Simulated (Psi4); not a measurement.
# Single-point calculation of SiHCl$_{2}$OF

The run: single-point calculation of SiHCl$_{2}$OF, multiplicity 3, SMILES O[Si](F)(Cl)Cl. Method and program: wB97M-V/def2-SVP, UKS (Psi4 1.11).

The geometry is that of the parent species in another charge or spin state. The geometry comes from this level: PBE0-D4/def2-TZVP.

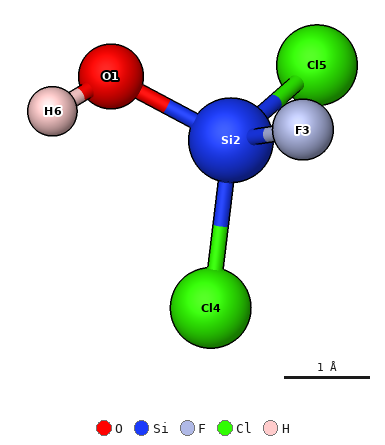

*The structure as given in the input (ball-and-stick view, seen at a tilt; atoms are numbered from 1 in the order of the input).*

Bond lengths as drawn: Cl–Si 2.01 to 2.03 Å, F–Si 1.58 Å, H–O 0.96 Å and O–Si 1.61 Å.

### The input (cl2fhosi.inp)
```
memory 2.2 GB

molecule {
  0 3
  O     -0.507700     0.453700     1.122500
  Si     0.219500     0.013400    -0.247400
  F      1.583200    -0.726700     0.044400
  Cl    -0.921300    -1.272900    -1.319600
  Cl     0.618000     1.683900    -1.294500
  H     -0.949600    -0.215500     1.648500
  units angstrom
  symmetry c1
}

set {
  basis                def2-SVP
  reference            uks
  puream               true
  e_convergence        1e-09
  d_convergence        1e-08
  scf_type             pk
  dft_radial_points    99
  dft_spherical_points 590
  maxiter              100
}

energy('wb97m-v')
```

Launch command:
```bash
psi4 cl2fhosi.inp cl2fhosi.out -n 1
```

### What the program printed
```
Psi4 1.11 release

   => Loading Basis Set <=

    Name: DEF2-SVP
    Role: ORBITAL
    Keyword: BASIS

         ---------------------------------------------------------
                                   SCF
                              UKS Reference
                        1 Threads,   2098 MiB Core
         ---------------------------------------------------------

  ==> Geometry <==

    Molecular point group: c1
    Full point group: C1

    Geometry (in Angstrom), charge = 0, multiplicity = 3:

       Center              X                  Y                   Z               Mass
    ------------   -----------------  -----------------  -----------------  -----------------
         O           -0.631176905358     0.394105406495     1.704017369861    15.994914619570
         SI           0.096023094642    -0.046194593505     0.334117369861    27.976926534650
         F            1.459723094642    -0.786294593505     0.625917369861    18.998403162730
         CL          -1.044776905358    -1.332494593505    -0.738082630139    34.968852682000
         CL           0.494523094642     1.624305406495    -0.712982630139    34.968852682000
         H           -1.073076905358    -0.275094593505     2.230017369861     1.007825032230

  Running in c1 symmetry.

  Rotational constants: A =      0.10056  B =      0.06536  C =      0.05627 [cm^-1]
  Rotational constants: A =   3014.69677  B =   1959.58942  C =   1686.97089 [MHz]
  Nuclear repulsion =  382.547113407934091

  Charge       = 0
  Multiplicity = 3
  Electrons    = 66
  Nalpha       = 34
  Nbeta        = 32

  ==> Algorithm <==

  SCF Algorithm Type is PK.
  DIIS enabled.
  MOM disabled.
  Fractional occupation disabled.
  Guess Type is SAD.
  Energy threshold   = 1.00e-09
  Density threshold  = 1.00e-08
  Integral threshold = 1.00e-12

  ==> Primary Basis <==

  Basis Set: DEF2-SVP
    Blend: DEF2-SVP
    Number of shells: 39
    Number of basis functions: 87
    Number of Cartesian functions: 92
    Spherical Harmonics?: true
    Max angular momentum: 2

  ==> DFT Potential <==

   => LibXC <=

    Version 7.1.2

   => Composite Functional: WB97M-V <=

    wB97M-V Hyb-GGA Exchange-Correlation Functional

    Deriv               =              1
    GGA                 =           TRUE
    Meta                =           TRUE

    Exchange Hybrid     =           TRUE
    MP2 Hybrid          =          FALSE

   => Exchange-Correlation Functionals <=

    1.0000   wB97M-V exchange-correlation functional

   => Exact (HF) Exchange <=

    0.8500            HF,LR [omega = 0.3000]
    0.1500               HF

   => LibXC Density Thresholds  <==

    XC_HYB_MGGA_XC_WB97M_V:  1.00E-13

   => VV10 Non-Local Parameters <=

    VV10 B              =     6.0000E+00
    VV10 C              =     1.0000E-02

   => Molecular Quadrature <=

    Radial Scheme          =       TREUTLER
    Pruning Scheme         =           NONE
    Nuclear Scheme         =       TREUTLER

    Blocking Scheme        =         OCTREE
    BS radius alpha        =              1
    Pruning alpha          =              1
    Radial Points          =             99
    Spherical Points       =            590
    Total Points           =         329826
    Total Blocks           =           2428
    Max Points             =            256
    Max Functions          =             83
    Weights Tolerance      =       1.00E-15

  ==> Integral Setup <==

  Using in-core PK algorithm.
   Calculation information:
      Number of atoms:                   6
      Number of AO shells:              39
      Number of primitives:             83
      Number of atomic orbitals:        92
      Number of basis functions:        87

      Integral cutoff                 1.00e-12
      Number of threads:                 1

  Performing in-core PK
  Using 21986118 doubles for integral storage.
  We computed 248133 shell quartets total.
  Whereas there are 304590 unique shell quartets.

  Computing range-separated integrals for PK
  We computed 248133 wK shell quartets total.
  Whereas there are 304590 wK unique shell quartets.

  ==> DiskJK: Disk-Based J/K Matrices <==

    J tasked:                  Yes
    K tasked:                  Yes
    wK tasked:                 Yes
    Omega:               3.000E-01
    Memory [MiB]:              437
    Schwarz Cutoff:          1E-12

  Cached 50.0% of DFT collocation blocks in 0.727 [GiB].

  Minimum eigenvalue in the overlap matrix is 1.8401772627E-02.
  Reciprocal condition number of the overlap matrix is 4.6218088724E-03.
    Using symmetric orthogonalization.

  ==> Pre-Iterations <==

  SCF Guess: Superposition of Atomic Densities via on-the-fly atomic UHF (no occupation information).

   -------------------------
    Irrep   Nso     Nmo
   -------------------------
     A         87      87
   -------------------------
    Total      87      87
   -------------------------

  ==> Iterations <==

                        Total Energy        Delta E     RMS |[F,P]|

   @UKS iter SAD: -1384.80579967432936   -1.38481e+03   0.00000e+00
   @UKS iter   1: -1384.61737935886140    1.88420e-01   8.10801e-03 ADIIS/DIIS
   @UKS iter   2: -1384.14863943445675    4.68740e-01   1.40821e-02 ADIIS/DIIS
   @UKS iter   3: -1384.79542558635831   -6.46786e-01   2.61654e-03 ADIIS/DIIS
   @UKS iter   4: -1384.82205516244971   -2.66296e-02   8.93311e-04 ADIIS/DIIS
   @UKS iter   5: -1384.82765311951221   -5.59796e-03   3.60017e-04 ADIIS/DIIS
   @UKS iter   6: -1384.82943812861868   -1.78501e-03   2.01224e-04 ADIIS/DIIS
   @UKS iter   7: -1384.83115735160504   -1.71922e-03   1.39214e-04 ADIIS/DIIS
   @UKS iter   8: -1384.83250299760016   -1.34565e-03   7.71914e-05 DIIS
   @UKS iter   9: -1384.83278089685791   -2.77899e-04   5.11793e-05 DIIS
   @UKS iter  10: -1384.83291726825905   -1.36371e-04   3.57188e-05 DIIS
   @UKS iter  11: -1384.83299177025083   -7.45020e-05   2.34606e-05 DIIS
   @UKS iter  12: -1384.83303889613035   -4.71259e-05   1.89303e-05 DIIS
   @UKS iter  13: -1384.83306825291811   -2.93568e-05   1.30893e-05 DIIS
   @UKS iter  14: -1384.83308388480509   -1.56319e-05   1.05490e-05 DIIS
   @UKS iter  15: -1384.83309594207617   -1.20573e-05   8.59398e-06 DIIS
   @UKS iter  16: -1384.83310311701848   -7.17494e-06   6.93487e-06 DIIS
   @UKS iter  17: -1384.83311053566035   -7.41864e-06   5.16794e-06 DIIS
   @UKS iter  18: -1384.83311424678482   -3.71112e-06   2.94150e-06 DIIS
   @UKS iter  19: -1384.83311591900474   -1.67222e-06   1.48739e-06 DIIS
   @UKS iter  20: -1384.83311607332735   -1.54323e-07   1.20113e-06 DIIS
   @UKS iter  21: -1384.83311621195207   -1.38625e-07   7.25503e-07 DIIS
   @UKS iter  22: -1384.83311625755732   -4.56052e-08   6.22726e-07 DIIS
   @UKS iter  23: -1384.83311630278126   -4.52239e-08   4.78697e-07 DIIS
   @UKS iter  24: -1384.83311633552512   -3.27439e-08   3.92576e-07 DIIS
   @UKS iter  25: -1384.83311635466180   -1.91367e-08   3.69211e-07 DIIS
   @UKS iter  26: -1384.83311638147234   -2.68105e-08   2.84986e-07 DIIS
   @UKS iter  27: -1384.83311641213595   -3.06636e-08   2.07708e-07 DIIS
   @UKS iter  28: -1384.83311642483500   -1.26990e-08   1.34712e-07 DIIS
   @UKS iter  29: -1384.83311642813851   -3.30351e-09   7.97059e-08 DIIS
   @UKS iter  30: -1384.83311642888316   -7.44649e-10   4.68055e-08 DIIS
   @UKS iter  31: -1384.83311642900685   -1.23691e-10   4.03510e-08 DIIS
   @UKS iter  32: -1384.83311642911804   -1.11186e-10   3.47657e-08 DIIS
   @UKS iter  33: -1384.83311642931540   -1.97360e-10   2.80760e-08 DIIS
   @UKS iter  34: -1384.83311642948229   -1.66892e-10   2.07462e-08 DIIS
   @UKS iter  35: -1384.83311642960757   -1.25283e-10   1.26833e-08 DIIS
   @UKS iter  36: -1384.83311642964350   -3.59250e-11   8.79080e-09 DIIS
  Energy and wave function converged.

  ==> Post-Iterations <==

   Electrons on quadrature grid:
      Nalpha   =   33.9999995079 ; deviation = -4.921e-07
      Nbeta    =   31.9999996769 ; deviation = -3.231e-07
      Ntotal   =   65.9999991849 ; deviation = -8.151e-07

   @Spin Contamination Metric:   5.092113974E-03
   @S^2 Expected:                2.000000000E+00
   @S^2 Observed:                2.005092114E+00
   @S   Expected:                1.000000000E+00
   @S   Observed:                1.000000000E+00

    Orbital Energies [Eh]
    ---------------------

    Alpha Occupied:

       1A   -101.892529     2A   -101.884659     3A    -66.440241
       4A    -24.889266     5A    -19.344454     6A     -9.696146
       7A     -9.688165     8A     -7.410608     9A     -7.401826
      10A     -7.401721    11A     -7.396847    12A     -7.393934
      13A     -7.389179    14A     -5.490929    15A     -3.809845
      16A     -3.807094    17A     -3.805886    18A     -1.295206
      19A     -1.130178    20A     -1.011456    21A     -0.993005
      22A     -0.693117    23A     -0.623981    24A     -0.585811
      25A     -0.578760    26A     -0.540609    27A     -0.521615
      28A     -0.510220    29A     -0.493227    30A     -0.485398
      31A     -0.472970    32A     -0.459872    33A     -0.440608
      34A     -0.110515

    Alpha Virtual:

      35A      0.124233    36A      0.164172    37A      0.183036
      38A      0.217080    39A      0.236566    40A      0.387949
      41A      0.481031    42A      0.485386    43A      0.514742
      44A      0.541544    45A      0.575203    46A      0.653370
      47A      0.666055    48A      0.730407    49A      0.737452
      50A      0.799600    51A      0.805418    52A      0.814538
      53A      0.817212    54A      0.824811    55A      0.844992
      56A      0.881044    57A      0.899065    58A      0.965302
      59A      1.005059    60A      1.017261    61A      1.043828
      62A      1.065415    63A      1.071159    64A      1.078359
      65A      1.158660    66A      1.185125    67A      1.265857
      68A      1.315998    69A      1.384595    70A      1.397934
      71A      1.461180    72A      1.517315    73A      1.540429
      74A      1.586583    75A      1.778146    76A      1.858906
      77A      2.319248    78A      2.804661    79A      2.966632
      80A      3.053079    81A      3.177432    82A      3.196888
      83A      3.276241    84A      3.288474    85A      3.318764
      86A      3.683584    87A      3.769632

    Beta Occupied:

       1A   -101.886537     2A   -101.879077     3A    -66.436367
       4A    -24.886968     5A    -19.341479     6A     -9.690287
       7A     -9.682673     8A     -7.394894     9A     -7.394750
      10A     -7.392500    11A     -7.387416    12A     -7.387237
      13A     -7.385101    14A     -5.485505    15A     -3.806039
      16A     -3.802211    17A     -3.800357    18A     -1.289997
      19A     -1.123701    20A     -0.980464    21A     -0.957939
      22A     -0.680516    23A     -0.614029    24A     -0.567570
      25A     -0.563682    26A     -0.530919    27A     -0.503455
      28A     -0.474149    29A     -0.470076    30A     -0.449114
      31A     -0.432974    32A     -0.425057

    Beta Virtual:

      33A     -0.221039    34A      0.107087    35A      0.158218
      36A      0.180644    37A      0.196033    38A      0.221448
      39A      0.238949    40A      0.402905    41A      0.489116
      42A      0.493260    43A      0.518826    44A      0.552654
      45A      0.595879    46A      0.663278    47A      0.681831
      48A      0.737531    49A      0.750391    50A      0.829401
      51A      0.845712    52A      0.847264    53A      0.849055
      54A      0.850013    55A      0.863098    56A      0.912745
      57A      0.918675    58A      0.975301    59A      1.024368
      60A      1.047604    61A      1.056369    62A      1.081024
      63A      1.084876    64A      1.094772    65A      1.168365
      66A      1.194257    67A      1.273332    68A      1.320631
      69A      1.395771    70A      1.403689    71A      1.473763
      72A      1.521182    73A      1.545257    74A      1.592019
      75A      1.782904    76A      1.862154    77A      2.326669
      78A      2.808431    79A      2.971078    80A      3.056371
      81A      3.179258    82A      3.198491    83A      3.278923
      84A      3.291469    85A      3.322128    86A      3.687016
      87A      3.775148

    Final Occupation by Irrep:
              A
    DOCC [    32 ]
    SOCC [     2 ]
    NA   [    34 ]
    NB   [    32 ]

  @UKS Final Energy: -1384.83311642964350

   => Energetics <=

    Nuclear Repulsion Energy =            382.5471134079340914
    One-Electron Energy =               -2677.2357391473692587
    Two-Electron Energy =                 983.6417075948399997
    DFT Exchange-Correlation Energy =     -74.0568707943538129
    Empirical Dispersion Energy =           0.0000000000000000
    VV10 Nonlocal Energy =                  0.2706725093054366
    Total Energy =                      -1384.8331164296434963

  UHF NO Occupations:
  HONO-2 :   32  A 1.9982313
  HONO-1 :   33  A 1.0000000
  HONO-0 :   34  A 1.0000000
  LUNO+0 :   35  A 0.0017687
  LUNO+1 :   36  A 0.0003118
  LUNO+2 :   37  A 0.0001244
  LUNO+3 :   38  A 0.0000982

Computation Completed

Properties will be evaluated at   0.000000,   0.000000,   0.000000 [a0]

Properties computed using the SCF density matrix

 Multipole Moments:

 ------------------------------------------------------------------------------------
     Multipole            Electronic (a.u.)      Nuclear  (a.u.)        Total (a.u.)
 ------------------------------------------------------------------------------------

 L = 1.  Multiply by 2.5417464519 to convert [e a0] to [Debye]
 Dipole X            :          1.4024356           -1.8802317           -0.4777961
 Dipole Y            :         -0.3549399            0.2176149           -0.1373250
 Dipole Z            :         -2.9168521            2.8439366           -0.0729156
 Magnitude           :                                                    0.5024579

 ------------------------------------------------------------------------------------

	total time  =        175 seconds =       2.92 minutes

    Psi4 run time: 0:02:55.52
```

### Summary

| quantity | value |
| --- | --- |
| outcome | converged |
| total energy | −1384.833116 hartree |
| basis functions | 87 |
| ⟨S²⟩ | 2.005 |
| dipole moment | 1.28 D |
| hardware | 1 thread of Intel Xeon (Granite Rapids), 32 GiB of memory available, shared host |
| wall time | 2.9 min |
| peak memory | 1.1 GiB |
